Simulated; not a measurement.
# NaCl (001) on SrVO3(001): work function and capacitance, part 3 of 7

Aim: how a film of NaCl (001) changes the work function of SrVO3(001), and how thick it looks to a field.

Plane-wave DFT, PBEsol-D3(BJ), built-in PAW.

So far, work function, upper face (eV): step 2 (the bare metal) 4.38; step 3 (17 atoms, units 1) 4.84.

## (6) Field on, atoms free, 17 atoms, units 1, field 0.1 V/Å

Now the atoms may follow the field. A weak field makes forces of meV/Å to tens of meV/Å, so the force tolerance is set well below the usual one.

Input file input.yaml:

```yaml
crystal:
  lattice:
    - [3.98808225, 0.0, 0.0]
    - [0.0, 3.98808225, 0.0]
    - [0.0, 0.0, 29.9912575242]
  atoms:
    - { symbol: Sr, position: [0.0, 0.0, 0.3000874502] }
    - { symbol: O, position: [0.5, 0.5, 0.3000874502] }
    - { symbol: V, position: [0.5, 0.5, 0.3621972669] }
    - { symbol: O, position: [0.0, 0.5, 0.3621972669] }
    - { symbol: O, position: [0.5, 0.0, 0.3621972669] }
    - { symbol: Sr, position: [0.0, 0.0, 0.4244892629] }
    - { symbol: O, position: [0.5, 0.5, 0.4229412911] }
    - { symbol: V, position: [0.5, 0.5, 0.4850552415] }
    - { symbol: O, position: [0.0, 0.5, 0.4846894259] }
    - { symbol: O, position: [0.5, 0.0, 0.4846894259] }
    - { symbol: Sr, position: [0.0, 0.0, 0.5478094732] }
    - { symbol: O, position: [0.5, 0.5, 0.5462269774] }
    - { symbol: V, position: [0.5, 0.5, 0.6059129295] }
    - { symbol: O, position: [0.0, 0.5, 0.6065190996] }
    - { symbol: O, position: [0.5, 0.0, 0.6065190996] }
    - { symbol: Na, position: [0.0, 0.0, 0.6634979642] }
    - { symbol: Cl, position: [0.5, 0.5, 0.6869625215] }
kpoints:
  mp_grid: { grid: [8, 8, 1] }
hamiltonian:
  xc: pbesol
  dispersion: d3bj
scf:
  occupations: { method: fermi_dirac, width: 0.1 }
  convergence: { dr2_threshold: 1.0e-10 }
efield:
  axis: 3
  dipole_correction: true
  ramp_position: 0.9444
  ramp_width: 0.0673
  amplitude: 0.1
relax:
  f_tol: 0.001
  max_steps: 60
  constraints: [{ sites: [0, 1, 2, 3, 4] }]
output:
  write_potential: true
  write_density: true
  volumetric_format: npy
```

The run is started by

```sh
$ dft run input.yaml --threads 4 --pin off --max-ram 12288MiB --backend cpu --events-out ev --progress --plain --runs-dir out
```

Numbers of over 12 decimals in the logs are rounded to 6 here.

What it wrote:

```text
[...]
Crystal: 17 atoms, lattice volume = 477.005 Å³
Basis set: ecut = 420 eV, 9365 PW (Γ), exchange–correlation on 54×54×432 points (8 copies of the dense FFT grid, shifted against one another)
Bands: 87, of which v1, the nominal top of the filled ones, is band 70 counted from 1 (69 counted from 0)
Symmetry: 8 space group operations
[...]
k-points: 15 of 64
[...]
SCF iter   1: F=—  HF=-26758.332410 eV  |F-HF|=—  |Δ(HF+E_count)|=         —  Δρ=1.15e-1  dr2=7.54e1  ethr=3.10e-3  p=0.127 e·Å  D=4.80e-2 V/Å  ΔV_dip=-1.44 eV  dr2_dipole=5.24e-2  V_vac-E_F(+/−)=7.82/6.54 eV  ⟨swp⟩=10.0  Hψ=6776  notcnv=0  defer=5
[...]
SCF iter  29: F=-26740.853910 eV  HF=-26740.853910 eV  |F-HF|=3.82e-10  |Δ(HF+E_count)|=   1.22e-9  Δρ=4.38e-8  dr2=4.12e-11  ethr=1.00e-12  p=-0.141 e·Å  D=-5.34e-2 V/Å  ΔV_dip=1.60 eV  dr2_dipole=1.85e-11  V_vac-E_F(+/−)=5.51/1.19 eV  ⟨swp⟩=7.9  Hψ=8396  notcnv=0
[...]
SCF 1 converged in 29 iterations: F = -26740.853910 eV  dr2 = 4.12e-11
[...]
relax step   1: F+E_penalty+E_count = -26740.85391008 eV  Δ(F+E_penalty+E_count) = +0.000e0 eV  max|allowed force component| = 5.347e-2 eV/Å  Δτ_max = 0.0000 Å  (29 SCF iters, accepted)
[...]
SCF iter  11: F=-26740.854142 eV  HF=-26740.854142 eV  |F-HF|=1.06e-10  |Δ(HF+E_count)|=  4.04e-10  Δρ=4.53e-8  dr2=2.68e-11  ethr=1.00e-12  p=-0.136 e·Å  D=-5.16e-2 V/Å  ΔV_dip=1.55 eV  dr2_dipole=8.14e-17  V_vac-E_F(+/−)=5.46/1.19 eV  ⟨swp⟩=7.7  Hψ=6888  notcnv=0
[...]
SCF 2 converged in 11 iterations: F = -26740.854142 eV  dr2 = 2.68e-11
relax step   2: F+E_penalty+E_count = -26740.85414240 eV  Δ(F+E_penalty+E_count) = -2.323e-4 eV  max|allowed force component| = 1.038e-2 eV/Å  Δτ_max = 0.0090 Å  (11 SCF iters, accepted)
SCF iter   1: F=—  HF=-26740.854185 eV  |F-HF|=—  |Δ(HF+E_count)|=         —  Δρ=7.27e-5  dr2=8.18e-5  ethr=1.77e-7  p=-0.136 e·Å  D=-5.16e-2 V/Å  ΔV_dip=1.55 eV  dr2_dipole=4.31e-6  V_vac-E_F(+/−)=5.46/1.19 eV  ⟨swp⟩=3.5  Hψ=2231  notcnv=0  defer=9
[...]
SCF iter   9: F=-26740.854150 eV  HF=-26740.854150 eV  |F-HF|=8.37e-11  |Δ(HF+E_count)|=  4.00e-11  Δρ=7.15e-8  dr2=7.64e-11  ethr=1.00e-12  p=-0.136 e·Å  D=-5.15e-2 V/Å  ΔV_dip=1.55 eV  dr2_dipole=9.85e-12  V_vac-E_F(+/−)=5.46/1.19 eV  ⟨swp⟩=7.7  Hψ=6580  notcnv=0
[...]
SCF 3 converged in 9 iterations: F = -26740.854150 eV  dr2 = 7.64e-11
relax step   3: F+E_penalty+E_count = -26740.85414988 eV  Δ(F+E_penalty+E_count) = -7.479e-6 eV  max|allowed force component| = 8.731e-3 eV/Å  Δτ_max = 0.0016 Å  (9 SCF iters, accepted)
[...]
relax step   4: F+E_penalty+E_count = -26740.85415345 eV  Δ(F+E_penalty+E_count) = -3.570e-6 eV  max|allowed force component| = 2.988e-3 eV/Å  Δτ_max = 0.0006 Å  (9 SCF iters, accepted)
SCF iter   1: F=—  HF=-26740.854855 eV  |F-HF|=—  |Δ(HF+E_count)|=         —  Δρ=1.03e-5  dr2=8.47e-7  ethr=6.52e-9  p=-0.136 e·Å  D=-5.15e-2 V/Å  ΔV_dip=1.54 eV  dr2_dipole=8.37e-8  V_vac-E_F(+/−)=5.46/1.19 eV  ⟨swp⟩=2.1  Hψ=2663  notcnv=0  defer=9
[...]
SCF iter   7: F=-26740.854154 eV  HF=-26740.854154 eV  |F-HF|=7.28e-12  |Δ(HF+E_count)|=  1.02e-10  Δρ=7.54e-8  dr2=8.22e-11  ethr=1.00e-12  p=-0.136 e·Å  D=-5.15e-2 V/Å  ΔV_dip=1.54 eV  dr2_dipole=4.69e-11  V_vac-E_F(+/−)=5.46/1.19 eV  ⟨swp⟩=8.0  Hψ=7243  notcnv=0
[...]
SCF 5 converged in 7 iterations: F = -26740.854154 eV  dr2 = 8.22e-11
relax step   5: F+E_penalty+E_count = -26740.85415377 eV  Δ(F+E_penalty+E_count) = -3.200e-7 eV  max|allowed force component| = 9.084e-4 eV/Å  Δτ_max = 0.0002 Å  (7 SCF iters, accepted)
[...]
SCF converged after 7 iterations
Free energy (F): -26740.854154 eV
[...]
Internal energy: -26740.665407 eV  (E = F + TS)
E sigma→0 (E₀):  -26740.759780 eV
Entropy (-TS):   -0.188747 eV (-11.103 meV/atom)
Fermi energy:    3.025539 eV
Dipole field:    D = -0.051501 V/Å  (p = -0.135762 e·Å, saw-weighted, corrected)
Work function:   not extracted (applied field tilts the vacuum); planar V_es + V_field profile in the machine report
[...]
--- Forces (eV/Å), atoms counted from 1 ---
  atom   1  Sr    -0.00000000     0.00000000     1.73016870
  atom   2  O     -0.00000000     0.00000000    -0.70744599
  atom   3  V     -0.00000000     0.00000000    -0.56190463
  atom   4  O      0.00000000     0.00000000    -0.23017147
  atom   5  O     -0.00000000     0.00000000    -0.23017147
  atom   6  Sr     0.00000000     0.00000000     0.00004775
  atom   7  O     -0.00000000     0.00000000    -0.00090839
  atom   8  V     -0.00000000     0.00000000     0.00085853
  atom   9  O      0.00000000     0.00000000    -0.00000760
  atom  10  O     -0.00000000     0.00000000    -0.00000760
  atom  11  Sr    -0.00000000     0.00000000    -0.00007033
  atom  12  O     -0.00000000     0.00000000    -0.00046221
  atom  13  V     -0.00000000     0.00000000     0.00017842
  atom  14  O      0.00000000     0.00000000    -0.00004915
  atom  15  O      0.00000000     0.00000000    -0.00004915
  atom  16  Na    -0.00000000     0.00000000     0.00004355
  atom  17  Cl    -0.00000000     0.00000000     0.00005576
  max |Σ_I F_I| component: 1.05e-4 eV/Å
--- Band table (eV; the first three rows and the last of 15) ---
  k-point 0: bands = [... 66 lower, 0.6842, 0.6842, 2.0465, 2.1869, 2.2912, 2.4481, 2.4481, 3.0435, ... 13 higher]
  k-point 1: bands = [... 66 lower, 0.5282, 0.5806, 2.3642, 2.4545, 2.5086, 2.6022, 2.6340, 3.1529, ... 13 higher]
  k-point 2: bands = [... 66 lower, 0.5172, 0.5473, 2.4708, 2.9709, 3.0979, 3.0985, 3.1851, 3.3310, ... 13 higher]
  k-point 14: bands = [... 66 lower, 0.9081, 1.2337, 3.7912, 3.7912, 4.0260, 4.0260, 4.0355, 4.2094, ... 13 higher]
--- Relaxed structure (5 steps of the walk, 5 accepted, 0 SCFs on fresh bases) ---
  F+E_penalty+E_count = -26740.85415377 eV   max|allowed force component| = 9.084e-4 eV/Å
  atoms:
    - { symbol: Sr, position: [0.0, 0.0, 0.3000874502] }
    - { symbol: O, position: [0.5, 0.5, 0.3000874502] }
    - { symbol: V, position: [0.5, 0.5, 0.3621972669] }
    - { symbol: O, position: [0.0, 0.5, 0.3621972669] }
    - { symbol: O, position: [0.5, 0.0, 0.3621972669] }
    - { symbol: Sr, position: [0, 0.0, 0.424495] }
    - { symbol: O, position: [0.5, 0.5, 0.422959] }
    - { symbol: V, position: [0.5, 0.5, 0.485074] }
    - { symbol: O, position: [0, 0.5, 0.484698] }
    - { symbol: O, position: [0.5, 0.0, 0.484698] }
    - { symbol: Sr, position: [0, 0.0, 0.547875] }
    - { symbol: O, position: [0.5, 0.5, 0.546232] }
    - { symbol: V, position: [0.5, 0.5, 0.605941] }
    - { symbol: O, position: [0, 0.5, 0.606505] }
    - { symbol: O, position: [0.5, 0.0, 0.606505] }
    - { symbol: Na, position: [0, 0.0, 0.663855] }
    - { symbol: Cl, position: [0.5, 0.5, 0.686860] }
```

It took 2.3 min on 4 threads of Arm Neoverse V1, shared host; peak memory 1.3 GiB; 8.9 min of CPU time.

Step by step:

| step | energy less that of the first step (eV) | largest force component (eV/Å) |
| --- | --- | --- |
| 1 | 0.0000 | 0.0535 |
| 2 | -0.0002 | 0.0104 |
| 3 | -0.0002 | 0.0087 |
| 4 | -0.0002 | 0.0030 |
| 5 | -0.0002 | 0.0009 |

The run keeps the 8 symmetry operations that it works with, so distortions that break them were not tested.

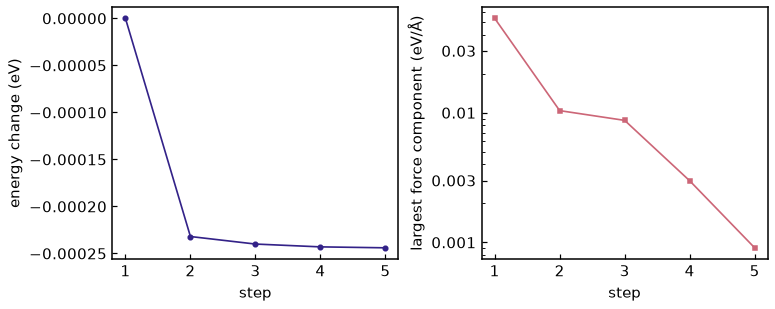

Energy and largest force along the relaxation.

The atoms that moved most (Å):

| atom | dx | dy | dz | length |
| --- | --- | --- | --- | --- |
| Na16 | 0.000 | 0.000 | 0.011 | 0.011 |

Final coordinates:

```cif
data_structure
_symmetry_space_group_name_H-M 'P 1'
_symmetry_Int_Tables_number 1
_cell_length_a 3.9881
_cell_length_b 3.9881
_cell_length_c 29.9913
_cell_angle_alpha 90.000
_cell_angle_beta 90.000
_cell_angle_gamma 90.000
_cell_volume 477.00
loop_
_atom_site_label
_atom_site_type_symbol
_atom_site_fract_x
_atom_site_fract_y
_atom_site_fract_z
_atom_site_occupancy
Sr1 Sr 0.00000 0.00000 0.30009 1
O2 O 0.50000 0.50000 0.30009 1
V3 V 0.50000 0.50000 0.36220 1
O4 O 0.00000 0.50000 0.36220 1
O5 O 0.50000 0.00000 0.36220 1
Sr6 Sr 0.00000 0.00000 0.42450 1
O7 O 0.50000 0.50000 0.42296 1
V8 V 0.50000 0.50000 0.48507 1
O9 O 0.00000 0.50000 0.48470 1
O10 O 0.50000 0.00000 0.48470 1
Sr11 Sr 0.00000 0.00000 0.54787 1
O12 O 0.50000 0.50000 0.54623 1
V13 V 0.50000 0.50000 0.60594 1
O14 O 0.00000 0.50000 0.60651 1
O15 O 0.50000 0.00000 0.60651 1
Na16 Na 0.00000 0.00000 0.66386 1
Cl17 Cl 0.50000 0.50000 0.68686 1
```

This step gave:

| Quantity | Value |
| --- | --- |
| energy at zero smearing | -26740.7598 eV |
| dipole along the normal | -0.1358 e·Å |

The relaxation took 5 steps and lowered the energy by 2.4e-4 eV; the largest force on the free atoms ends at 9.1e-4 eV/Å.

The dipole is -0.136 e·Å.

## (7) Field on, atoms free, 17 atoms, units 1, field -0.1 V/Å

The opposite sign, again from the field-free geometry; the difference of the two cancels what relaxes without a field.

input.yaml: that of step 6 with these lines changed.

```diff
@@ -36,3 +36,3 @@
   ramp_width: 0.0673
-  amplitude: 0.1
+  amplitude: -0.1
 relax:
```

What it wrote:

```text
[...]
Crystal: 17 atoms, lattice volume = 477.005 Å³
Basis set: ecut = 420 eV, 9365 PW (Γ), exchange–correlation on 54×54×432 points (8 copies of the dense FFT grid, shifted against one another)
Bands: 87, of which v1, the nominal top of the filled ones, is band 70 counted from 1 (69 counted from 0)
Symmetry: 8 space group operations
[...]
k-points: 15 of 64
[...]
SCF iter   1: F=—  HF=-26758.368749 eV  |F-HF|=—  |Δ(HF+E_count)|=         —  Δρ=1.15e-1  dr2=7.55e1  ethr=3.10e-3  p=-0.127 e·Å  D=-4.80e-2 V/Å  ΔV_dip=1.44 eV  dr2_dipole=1.04e-1  V_vac-E_F(+/−)=6.55/7.85 eV  ⟨swp⟩=10.3  Hψ=6882  notcnv=0  defer=4
[...]
SCF iter  23: F=-26740.912587 eV  HF=-26740.912587 eV  |F-HF|=3.49e-10  |Δ(HF+E_count)|=  7.46e-10  Δρ=1.01e-7  dr2=7.57e-11  ethr=1.00e-12  p=-0.439 e·Å  D=-1.67e-1 V/Å  ΔV_dip=5.00 eV  dr2_dipole=2.79e-12  V_vac-E_F(+/−)=4.09/1.83 eV  ⟨swp⟩=7.1  Hψ=8775  notcnv=0
SCF 1 converged in 23 iterations: F = -26740.912587 eV  dr2 = 7.57e-11
[...]
relax step   1: F+E_penalty+E_count = -26740.91258700 eV  Δ(F+E_penalty+E_count) = +0.000e0 eV  max|allowed force component| = 5.461e-2 eV/Å  Δτ_max = 0.0000 Å  (23 SCF iters, accepted)
[...]
SCF iter  10: F=-26740.912824 eV  HF=-26740.912824 eV  |F-HF|=1.31e-10  |Δ(HF+E_count)|=  4.37e-11  Δρ=3.71e-8  dr2=2.81e-11  ethr=1.00e-12  p=-0.444 e·Å  D=-1.68e-1 V/Å  ΔV_dip=5.05 eV  dr2_dipole=1.53e-11  V_vac-E_F(+/−)=4.14/1.83 eV  ⟨swp⟩=7.3  Hψ=6560  notcnv=0
SCF 2 converged in 10 iterations: F = -26740.912824 eV  dr2 = 2.81e-11
relax step   2: F+E_penalty+E_count = -26740.91282428 eV  Δ(F+E_penalty+E_count) = -2.373e-4 eV  max|allowed force component| = 1.047e-2 eV/Å  Δτ_max = 0.0090 Å  (10 SCF iters, accepted)
SCF iter   1: F=—  HF=-26740.912866 eV  |F-HF|=—  |Δ(HF+E_count)|=         —  Δρ=7.79e-5  dr2=8.97e-5  ethr=1.41e-7  p=-0.444 e·Å  D=-1.68e-1 V/Å  ΔV_dip=5.05 eV  dr2_dipole=2.68e-6  V_vac-E_F(+/−)=4.14/1.83 eV  ⟨swp⟩=3.7  Hψ=2362  notcnv=0  defer=13
[...]
SCF iter   8: F=-26740.912830 eV  HF=-26740.912830 eV  |F-HF|=1.16e-10  |Δ(HF+E_count)|=  5.71e-10  Δρ=5.60e-8  dr2=5.77e-11  ethr=1.00e-12  p=-0.444 e·Å  D=-1.69e-1 V/Å  ΔV_dip=5.05 eV  dr2_dipole=3.02e-11  V_vac-E_F(+/−)=4.14/1.83 eV  ⟨swp⟩=8.0  Hψ=7432  notcnv=0
SCF 3 converged in 8 iterations: F = -26740.912830 eV  dr2 = 5.77e-11
relax step   3: F+E_penalty+E_count = -26740.91283045 eV  Δ(F+E_penalty+E_count) = -6.168e-6 eV  max|allowed force component| = 1.013e-2 eV/Å  Δτ_max = 0.0015 Å  (8 SCF iters, accepted)
[...]
relax step   4: F+E_penalty+E_count = -26740.91283432 eV  Δ(F+E_penalty+E_count) = -3.871e-6 eV  max|allowed force component| = 3.796e-3 eV/Å  Δτ_max = 0.0005 Å  (7 SCF iters, accepted)
[...]
relax step   5: F+E_penalty+E_count = -26740.91283473 eV  Δ(F+E_penalty+E_count) = -4.090e-7 eV  max|allowed force component| = 1.215e-3 eV/Å  Δτ_max = 0.0002 Å  (7 SCF iters, accepted)
SCF iter   1: F=—  HF=-26740.913557 eV  |F-HF|=—  |Δ(HF+E_count)|=         —  Δρ=9.37e-6  dr2=2.73e-7  ethr=2.40e-10  p=-0.444 e·Å  D=-1.69e-1 V/Å  ΔV_dip=5.05 eV  dr2_dipole=9.32e-9  V_vac-E_F(+/−)=4.14/1.83 eV  ⟨swp⟩=3.1  Hψ=3776  notcnv=0  defer=13
[...]
SCF iter   7: F=-26740.912835 eV  HF=-26740.912835 eV  |F-HF|=6.91e-11  |Δ(HF+E_count)|=  1.46e-10  Δρ=6.50e-8  dr2=5.05e-11  ethr=1.00e-12  p=-0.444 e·Å  D=-1.69e-1 V/Å  ΔV_dip=5.06 eV  dr2_dipole=2.04e-11  V_vac-E_F(+/−)=4.14/1.83 eV  ⟨swp⟩=6.8  Hψ=7856  notcnv=0
SCF 6 converged in 7 iterations: F = -26740.912835 eV  dr2 = 5.05e-11
relax step   6: F+E_penalty+E_count = -26740.91283478 eV  Δ(F+E_penalty+E_count) = -5.614e-8 eV  max|allowed force component| = 1.322e-4 eV/Å  Δτ_max = 0.0000 Å  (7 SCF iters, accepted)
[...]
SCF converged after 7 iterations
Free energy (F): -26740.912835 eV
[...]
Internal energy: -26740.726730 eV  (E = F + TS)
E sigma→0 (E₀):  -26740.819783 eV
Entropy (-TS):   -0.186105 eV (-10.947 meV/atom)
Fermi energy:    3.197790 eV
Dipole field:    D = -0.168546 V/Å  (p = -0.444305 e·Å, saw-weighted, corrected)
Work function:   not extracted (applied field tilts the vacuum); planar V_es + V_field profile in the machine report
[...]
--- Forces (eV/Å), atoms counted from 1 ---
  atom   1  Sr     0.00000000     0.00000000     1.80613079
  atom   2  O     -0.00000000     0.00000000    -0.82723670
  atom   3  V     -0.00000000     0.00000000    -0.47317637
  atom   4  O      0.00000000     0.00000000    -0.25293316
  atom   5  O      0.00000000     0.00000000    -0.25293316
  atom   6  Sr     0.00000000     0.00000000     0.00001135
  atom   7  O     -0.00000000     0.00000000     0.00005175
  atom   8  V      0.00000000     0.00000000    -0.00000688
  atom   9  O     -0.00000000     0.00000000     0.00003623
  atom  10  O     -0.00000000     0.00000000     0.00003623
  atom  11  Sr     0.00000000     0.00000000     0.00000823
  atom  12  O     -0.00000000     0.00000000     0.00003856
  atom  13  V     -0.00000000     0.00000000    -0.00013216
  atom  14  O     -0.00000000     0.00000000     0.00002323
  atom  15  O     -0.00000000     0.00000000     0.00002323
  atom  16  Na    -0.00000000     0.00000000     0.00001923
  atom  17  Cl    -0.00000000     0.00000000     0.00002812
  max |Σ_I F_I| component: 1.15e-5 eV/Å
--- Band table (eV; the first three rows and the last of 15) ---
  k-point 0: bands = [... 66 lower, 0.8379, 0.8379, 2.2156, 2.3553, 2.4586, 2.6104, 2.6104, 3.3548, ... 13 higher]
  k-point 1: bands = [... 66 lower, 0.6797, 0.7237, 2.5323, 2.6174, 2.6770, 2.7682, 2.7977, 3.4097, ... 13 higher]
  k-point 2: bands = [... 66 lower, 0.6634, 0.6910, 2.6335, 3.1390, 3.2638, 3.2672, 3.3504, 3.4954, ... 13 higher]
  k-point 14: bands = [... 66 lower, 1.0688, 1.3894, 3.9576, 3.9576, 4.1919, 4.1919, 4.2040, 4.3776, ... 13 higher]
--- Relaxed structure (6 steps of the walk, 6 accepted, 0 SCFs on fresh bases) ---
  F+E_penalty+E_count = -26740.91283478 eV   max|allowed force component| = 1.322e-4 eV/Å
  atoms:
    - { symbol: Sr, position: [0.0, 0.0, 0.3000874502] }
    - { symbol: O, position: [0.5, 0.5, 0.3000874502] }
    - { symbol: V, position: [0.5, 0.5, 0.3621972669] }
    - { symbol: O, position: [0.0, 0.5, 0.3621972669] }
    - { symbol: O, position: [0.5, 0.0, 0.3621972669] }
    - { symbol: Sr, position: [0, 0.0, 0.424487] }
    - { symbol: O, position: [0.5, 0.5, 0.422933] }
    - { symbol: V, position: [0.5, 0.5, 0.485041] }
    - { symbol: O, position: [0, 0.5, 0.484685] }
    - { symbol: O, position: [0.5, 0.0, 0.484685] }
    - { symbol: Sr, position: [0, 0.0, 0.547746] }
    - { symbol: O, position: [0.5, 0.5, 0.546231] }
    - { symbol: V, position: [0.5, 0.5, 0.605892] }
    - { symbol: O, position: [0, 0.5, 0.606541] }
    - { symbol: O, position: [0.5, 0.0, 0.606541] }
    - { symbol: Na, position: [0, 0.0, 0.663163] }
    - { symbol: Cl, position: [0.5, 0.5, 0.687081] }
```

Elapsed: 2.3 min, on 4 threads; peak memory 1.3 GiB.

Relaxation path:

| step | energy less that of the first step (eV) | largest force component (eV/Å) |
| --- | --- | --- |
| 1 | 0.0000 | 0.0546 |
| 2 | -0.0002 | 0.0105 |
| 3 | -0.0002 | 0.0101 |
| 4 | -0.0002 | 0.0038 |
| 5 | -0.0002 | 0.0012 |
| 6 | -0.0002 | 0.0001 |

Forces are held to the 8 operations that the run works with; a distortion that breaks them can't arise in this run.

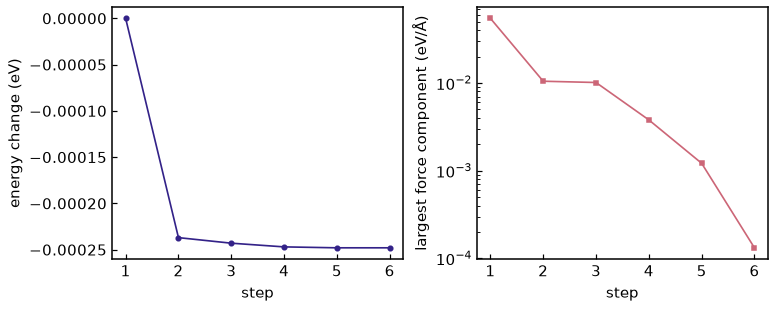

Energy and largest force along the relaxation.

The atoms that moved most (Å):

| atom | dx | dy | dz | length |
| --- | --- | --- | --- | --- |
| Na16 | 0.000 | 0.000 | -0.010 | 0.010 |

Numbers from this step:

* energy at zero smearing: -26740.8198 eV
* dipole along the normal: -0.4443 e·Å

The relaxation took 6 steps and lowered the energy by 2.5e-4 eV; the largest force on the free atoms ends at 1.3e-4 eV/Å.

The dipole is -0.444 e·Å.

(Continued in part 4 of 7.)

[Logs are printed without paths, hosts, clocks, repeated set-up lines and the standing remarks that a program may print on its own settings, such as how far it seeks lower states.]

[Hosts, paths, dates, database ids (printed as entryN), source tags and the programs' standing remarks are cut or masked in the printed files.]

[Maps of the electrostatic potential energy from the program leave out the sawtooth potential of an applied field or a dipole correction, so their vacuum need not be flat; planar profiles and work functions include it.]
